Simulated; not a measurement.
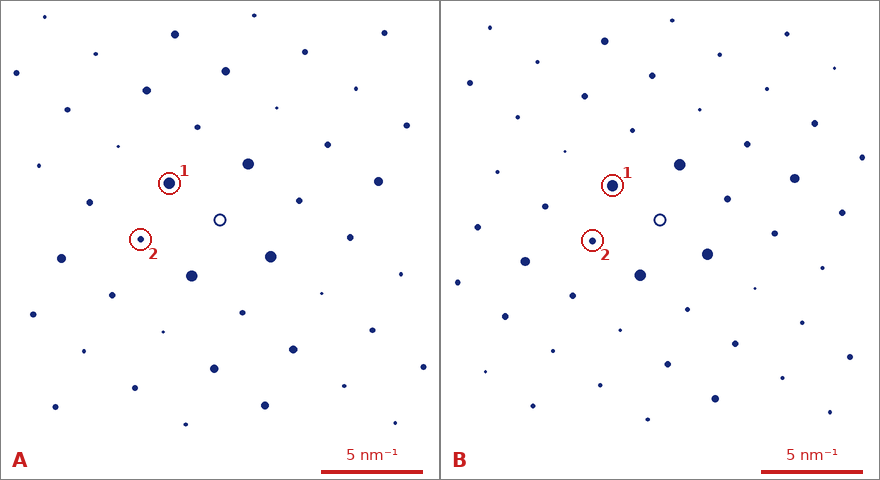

Kinematic electron diffraction patterns (200 kV, B = 0.5 Å², same scale) along [111] of the run's own cell, for the start and the end of one relaxation of Cl with DFT, PAW plane waves, pbe. k mesh 8×8×4. The start is a generated model structure, and the relaxation ends in the nearest stationary point of its symmetry, not necessarily the ground state. Spot 1 is -1 0 1 and spot 2 is -1 -1 2 in both.

Start structure:

```yaml
crystal:
  lattice:
    - [3.10687, 2.11574, 0.00000]
    - [3.10687, -2.11574, 0.00000]
    - [0.00000, 0.00000, -8.19440]
  atoms:
    - { symbol: Cl, position: [0.13810, 0.86190, 0.88910] }
    - { symbol: Cl, position: [0.36190, 0.63810, 0.38910] }
    - { symbol: Cl, position: [0.86190, 0.13810, 0.11090] }
    - { symbol: Cl, position: [0.63810, 0.36190, 0.61090] }
```

### Which pattern belongs to the start structure, and which to the relaxed one?

A is the start: its cell gives d(1) = 3.217 Å, d(2) = 2.476 Å and an angle of 49.5°. B is the relaxed structure, with d(1) = 3.447 Å (+7.2 %), d(2) = 2.863 Å (+15.6 %) and 53.0°.

### Name reflections whose intensity changes strongly on relaxation.

1 -2 1 goes from 28 to 8.3 % of the strongest spot.

### What did the relaxation do to the structure and the energy?

The volume changed by +31.5 % to 35.42 Å³ an atom; with the mean shift removed, the atoms moved by up to 0.11 Å relative to the cell; the space group stayed Cmce (No. 64); the free energy fell by 84 meV an atom. Relaxed cell: a = 4.497 Å, b = 4.497 Å, c = 8.319 Å, α = 90.00°, β = 90.00°, γ = 57.36°.

The run behind this (4 atoms in its input) took 62 s (wall time) on 2 threads of Arm Neoverse V2, with a peak memory of 0.47 GiB. The command was `dft run input.yaml --threads 2 --pin off --max-ram 2560MiB --backend cpu --events-out ev --progress --plain --runs-dir out`. The host was shared, so the time is rough. The program was a development build.
